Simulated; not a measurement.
Input

```
crystal:
  periodic: [false, false, false]
  atoms:
    - {symbol: C, position_ang: [-0.529653, 0.138713, -2.123290]}
    - {symbol: O, position_ang: [-0.088189, -0.076075, -3.130734]}
    - {symbol: O, position_ang: [-0.772373, 0.350089, 0.983395]}
    - {symbol: C, position_ang: [0.424462, -0.125654, 1.313366]}
    - {symbol: O, position_ang: [1.260994, -0.494655, 0.540233]}
    - {symbol: H, position_ang: [-0.835919, 0.340532, 0.010096]}
    - {symbol: H, position_ang: [0.540677, -0.132949, 2.406934]}
basis:
  gaussian: {orbitals: "def2-TZVPPD.json"}
hamiltonian: {xc: pbe0, dispersion: d4}
output: {orbitals: {seedname: orbitals}}
```

Command:

```sh
dft run in.yaml --threads 4 --pin off --events-out ev --progress --plain --max-ram 9574MiB
```

Geometry: PBE0-D4/def2-TZVP.

These are results of RKS PBE0-D4/def2-TZVPPD, not measurements.

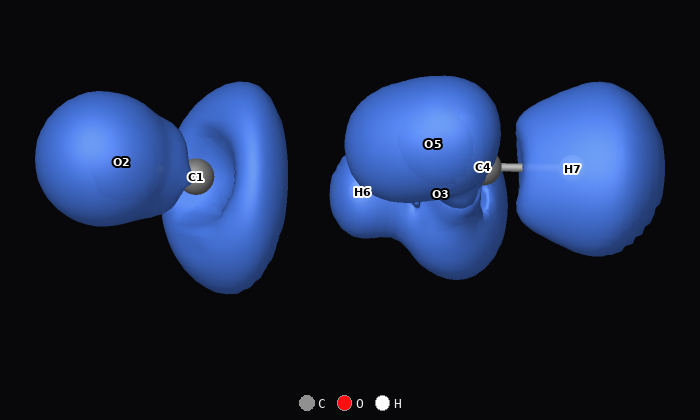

CO···CH2O2 (SMILES [C-]#[O+].OC=O). Isosurface of the ELF at 0.75 (blue), seen from one side. Core shells and regions of very low density are left out.

Question: What do the ELF domains correspond to?

Answer: The surface consists of one region around a hydrogen nucleus, two regions on O in which the atom's valence shell and bonds are merged, one lobe on C, pointing away from the bonds (lone pairs) and one joined region spread over several atoms (H, O), in which their bonds and any lone pairs are merged.

Values along some short contacts:
C1···H6 (2.16 Å): the ELF dips to about 0.10 between them. C–O (1.12 Å): the ELF peaks at about 0.85 between the atoms (a multiple bond).

The PBE0-D4/def2-TZVPPD run behind this (7 atoms in its input) needed 2 s of wall time on 4 threads of AMD EPYC 7R43. The host was shared, and the program was a development build.
